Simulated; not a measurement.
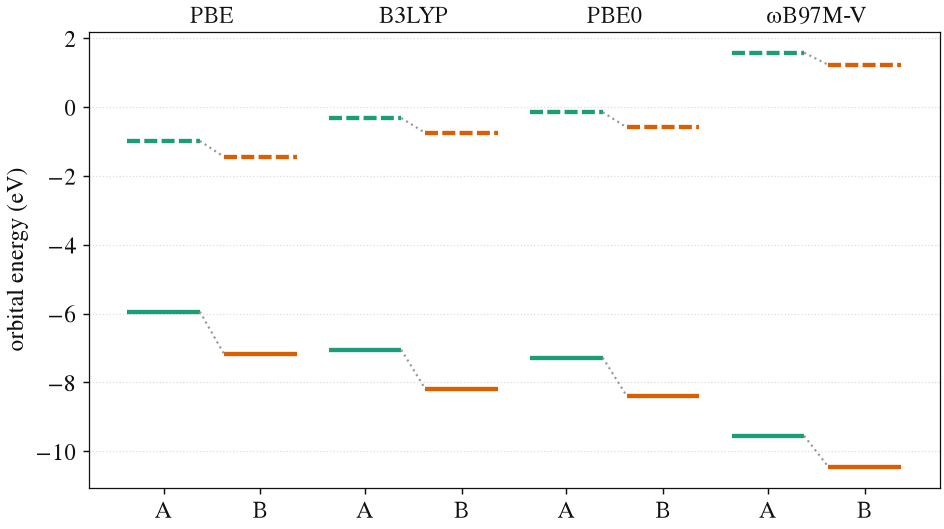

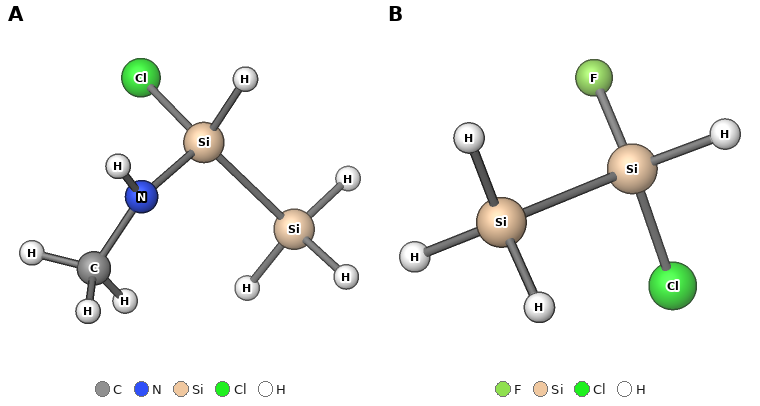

One change: A, CH₈ClNSi₂ (SMILES CN[Si@@H]([SiH3])Cl), becomes B, Si₂H₄ClF (SMILES F[Si@@H]([SiH3])Cl). CH₄N (bound through N) on Si is replaced by F. HOMO (solid) and LUMO (dashed) computed in def2-TZVPP at PBE0-D4/def2-TZVP geometries, both minima by their frequencies, gas phase. Empty levels above zero depend strongly on the basis.

Question: What does the change do to HOMO and LUMO?

Answer: PBE: the HOMO falls by 1.23 eV, the LUMO falls by 0.46 eV, and the separation goes from 4.96 to 5.72 eV. B3LYP: the HOMO falls by 1.15 eV, the LUMO falls by 0.44 eV, and the separation goes from 6.73 to 7.44 eV. PBE0: the HOMO falls by 1.12 eV, the LUMO falls by 0.44 eV, and the separation goes from 7.13 to 7.81 eV. ωB97M-V: the HOMO falls by 0.90 eV, the LUMO falls by 0.35 eV, and the separation goes from 11.13 to 11.68 eV.

Question: Do the functionals agree on the effect?

Answer: They agree on the direction for both levels; the HOMO shift lies between −1.23 and −0.90 eV and the LUMO shift between −0.46 and −0.35 eV, while the separations themselves differ by up to 6.2 eV between functionals.

Note: one conformer of each flexible molecule.
